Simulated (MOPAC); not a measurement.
**CHBFNO: excited-state calculation**

CHBFNO, SMILES O=C=NBF, computed with PM6-D3H4X, closed shell, dispersion D3H4X, in an applied electric field, COSMO solvent thf (MOPAC 23.2.5).

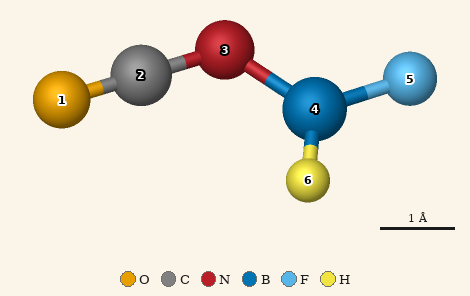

**Figure 1.** The structure (ball-and-stick view, seen at a tilt; atoms are numbered from 1 in the order of the input).

Input (chbfno.mop):
```
PM6-D3H4X CHARGE=0 1SCF MECI CISDT FIELD=(-0.2,0,0.05) EPS=7.43 C.I.=(3,1) N**2=1.974 AUX(PRECISION=6) T=10M THREADS=1


O   1.05461 1 -0.09005 1  0.01331 1
C   2.25108 1 -0.08937 1  0.01308 1
N   3.50884 1 -0.08842 1  0.01346 1
B   4.27612 1 -0.55368 1 -1.19743 1
F   5.72017 1 -0.54568 1 -1.17909 1
H   3.70723 1 -0.92638 1 -2.16549 1
```

Machine: 1 thread of Intel Xeon @ 2.50GHz (Skylake/Cascade Lake), 192 GiB of memory available, shared host.

Launch command:
```bash
obabel -:"O=C=NBF" --gen3d -omop -xk "PM6-D3H4X CHARGE=0 1SCF MECI CISDT FIELD=(-0.2,0,0.05) EPS=7.43 C.I.=(3,1) N**2=1.974 AUX(PRECISION=6) T=10M THREADS=1" -O chbfno.mop
mopac chbfno.mop
```

The program's output:
```
MOPAC v23.2.5
PM6-D3H4X CALCULATION RESULTS

 *  PM6-D3H4   - CORRECT DISPERSION AND HYDROGEN BOND TERMS USING THE D3H4 METHOD
 *  CISDT      - C.I. USES 1, 2 AND 3 ELECTRON EXCITATIONS
 *  FIELD      - AN EXTERNAL ELECTRIC FIELD IS TO BE USED
 *
 *
 *
 *                 CHARGE ON SYSTEM = 0
 *
 *
 *
 *  C.I.=(N,M) - 1 DOUBLY FILLED LEVELS USED IN A C.I. INVOLVING 3 M.O.'S
 *  EPS=7.43   - USE COSMO IMPLICIT SOLVATION MODEL
 *  N**2=1.974 - USED IN COSMO-CI
 *  1SCF       - DO 1 SCF AND THEN STOP
 *  THREADS=1  - MULTI-THREADING NOT USED
 *  AUX        - OUTPUT AUXILIARY INFORMATION
 *  MECI       - M.E.C.I. WORKING TO BE PRINTED
PM6-D3H4X CHARGE=0 1SCF MECI CISDT FIELD=(-0.2,0,0.05) EPS=7.43 C.I.=(3,1) N**2=1.974 AUX(PRECISION=6) T=10M THREADS=1

   ATOM   CHEMICAL          X               Y               Z
  NUMBER   SYMBOL      (ANGSTROMS)     (ANGSTROMS)     (ANGSTROMS)

     1       O          1.05461000  *  -0.09005000  *   0.01331000  *
     2       C          2.25108000  *  -0.08937000  *   0.01308000  *
     3       N          3.50884000  *  -0.08842000  *   0.01346000  *
     4       B          4.27612000  *  -0.55368000  *  -1.19743000  *
     5       F          5.72017000  *  -0.54568000  *  -1.17909000  *
     6       H          3.70723000  *  -0.92638000  *  -2.16549000  *

          CARTESIAN COORDINATES

    NO.       ATOM           X           Y           Z

     1         O          1.0546     -0.0900      0.0133
     2         C          2.2511     -0.0894      0.0131
     3         N          3.5088     -0.0884      0.0135
     4         B          4.2761     -0.5537     -1.1974
     5         F          5.7202     -0.5457     -1.1791
     6         H          3.7072     -0.9264     -2.1655

           Empirical Formula: C H N O B F  =     6 atoms

      MOLECULAR POINT GROUP   :   Cs

      RHF CALCULATION, NO. OF DOUBLY OCCUPIED LEVELS = 13

          THE ELECTRIC FIELD IS  -0.20000   0.00000   0.05000 VOLTS/ANGSTROM

 -------------------------------------------------------------------------------
 PM6-D3H4X CHARGE=0 1SCF MECI CISDT FIELD=(-0.2,0,0.05) EPS=7.43 C.I.=(3,1) N**2=1.974 AUX(PRECISION=6) T=10M THREADS=1

     1SCF WAS SPECIFIED, SO BFGS WAS NOT USED
     SCF FIELD WAS ACHIEVED

                              PM6-D3H4X CALCULATION

          FINAL HEAT OF FORMATION =       -115.98254 KCAL/MOL =    -485.27096 KJ/MOL
          VAN DER WAALS AREA      =        102.37 SQUARE ANGSTROMS

          DIELECTRIC ENERGY       =         -0.29155 EV
          COSMO AREA              =        102.37 SQUARE ANGSTROMS
          COSMO VOLUME            =         83.38 CUBIC ANGSTROMS

          IONIZATION POTENTIAL    =         10.632772 EV          STATE:   1 SINGLET A'
          HOMO LUMO ENERGIES (EV) =        -10.633  0.134
          NO. OF FILLED LEVELS    =         13
          MOLECULAR WEIGHT        =         72.8334         POINT GROUP:  Cs

          MOLECULAR DIMENSIONS (Angstroms)

            Atom       Atom       Distance
            F     5    O     1     4.83703
            H     6    N     3     2.19941
            B     4    F     5     0.00002

          SCF CALCULATIONS        =          2

          WALL-CLOCK TIME         =      0.016 SECONDS
          COMPUTATION TIME        =      0.015 SECONDS

   ATOM   CHEMICAL          X               Y               Z
  NUMBER   SYMBOL      (ANGSTROMS)     (ANGSTROMS)     (ANGSTROMS)

     1       O          1.05461000  *  -0.09005000  *   0.01331000  *
     2       C          2.25108000  *  -0.08937000  *   0.01308000  *
     3       N          3.50884000  *  -0.08842000  *   0.01346000  *
     4       B          4.27612000  *  -0.55368000  *  -1.19743000  *
     5       F          5.72017000  *  -0.54568000  *  -1.17909000  *
     6       H          3.70723000  *  -0.92638000  *  -2.16549000  *

                             CARTESIAN COORDINATES

   1    O        1.054610000    -0.090050000     0.013310000
   2    C        2.251080000    -0.089370000     0.013080000
   3    N        3.508840000    -0.088420000     0.013460000
   4    B        4.276120000    -0.553680000    -1.197430000
   5    F        5.720170000    -0.545680000    -1.179090000
   6    H        3.707230000    -0.926380000    -2.165490000

           Empirical Formula: C H N O B F  =     6 atoms

      MOLECULAR POINT GROUP   :   Cs

                  EIGENVALUES
 -39.13487 -32.98307 -31.74119 -20.48728 -17.55783 -16.18212 -15.96922 -15.61987
 -14.57493 -14.15288 -13.16838 -11.09892 -10.63277   0.13414   0.32691   1.67283
   2.09284   2.95192   4.42680   4.80918   6.32696

              NET ATOMIC CHARGES AND DIPOLE CONTRIBUTIONS

  ATOM NO.   TYPE          CHARGE      No. of ELECS.   s-Pop       p-Pop
    1          O          -0.402872        6.4029     1.85670     4.54617
    2          C           0.622327        3.3777     1.08285     2.29482
    3          N          -0.564066        5.5641     1.67853     3.88554
    4          B           0.602073        2.3979     1.02060     1.37733
    5          F          -0.319039        7.3190     1.96509     5.35395
    6          H           0.061576        0.9384     0.93842
 DIPOLE           X         Y         Z       TOTAL
 POINT-CHG.    -0.122    -0.892    -2.320     2.488
 HYBRID        -0.226     0.211     0.532     0.615
 SUM           -0.347    -0.682    -1.787     1.944

          ATOMIC ORBITAL ELECTRON POPULATIONS

     Atom    s        px        py        pz
    1  O   1.85670   1.22989   1.67598   1.64030
    2  C   1.08285   0.82149   0.75051   0.72283
    3  N   1.67853   1.05641   1.44463   1.38450
    4  B   1.02060   0.56960   0.23113   0.57660
    5  F   1.96509   1.43991   1.94197   1.97208
    6  H   0.93842

          MULTI-ELECTRON CONFIGURATION INTERACTION CALCULATION

          COMPONENT OF SPIN  =  0.0

           NO OF CONFIGURATIONS CONSIDERED = 9

 CONFIGURATIONS CONSIDERED IN C.I.
 M.O. NUMBER :        13  14  15
          ENERGY

              1        1   0   0
          0.0000       1   0   0

              2        1   0   0
          4.6540       0   1   0

              3        1   0   0
          4.7695       0   0   1

              4        0   1   0
          4.6540       1   0   0

              5        0   1   0
         11.1435       0   1   0

              6        0   1   0
         10.5940       0   0   1

              7        0   0   1
          4.7695       1   0   0

              8        0   0   1
         10.5940       0   1   0

              9        0   0   1
         11.2939       0   0   1

  STATE       ENERGY (EV)        Q.N.  SPIN   SYMMETRY              POLARIZATION
         ABSOLUTE     RELATIVE                                X           Y           Z

    1+   -0.038448    0.000000     1+  SINGLET     A'
    2     3.930719    3.969167     1   TRIPLET     A'
    3     4.585477    4.623925     1   TRIPLET     A"
    4     4.801453    4.839901     1   SINGLET     A"        0.0000      0.0102      0.0014
    5     5.084310    5.122758     2   SINGLET     A'        0.6644      0.0029      0.0212
    6    10.138234   10.176683     2   TRIPLET     A"
    7    10.667050   10.705498     2   SINGLET     A"        0.0000      0.0001      0.0000
    8    10.818418   10.856866     3   SINGLET     A'        0.0093      0.0000      0.0003
    9    11.336223   11.374671     4   SINGLET     A'        0.0119      0.0001      0.0004
           The "+" symbol indicates the root used.

 *                    *
 * JOB ENDED NORMALLY *
 *                    *

 TOTAL JOB TIME:             0.02 SECONDS

 == MOPAC DONE ==
```

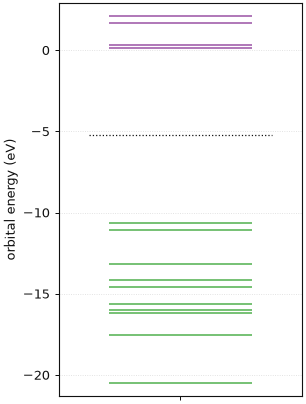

**Figure 2.** Orbital energies near the frontier; the dotted line parts filled from empty levels, and levels within 0.02 eV of each other stand side by side. Highest filled −10.63 eV, lowest empty 0.13 eV, 10.76 eV apart.

Results in brief:

- outcome: converged
- heat of formation: −115.98 kcal/mol
- basis functions: 21
- HOMO: −10.63 eV
- LUMO: 0.13 eV
- dipole moment: 1.94 D
- peak memory: 0.11 GiB

Settings chosen away from the usual ones: field. MOPAC's energies along a path are heats of formation.
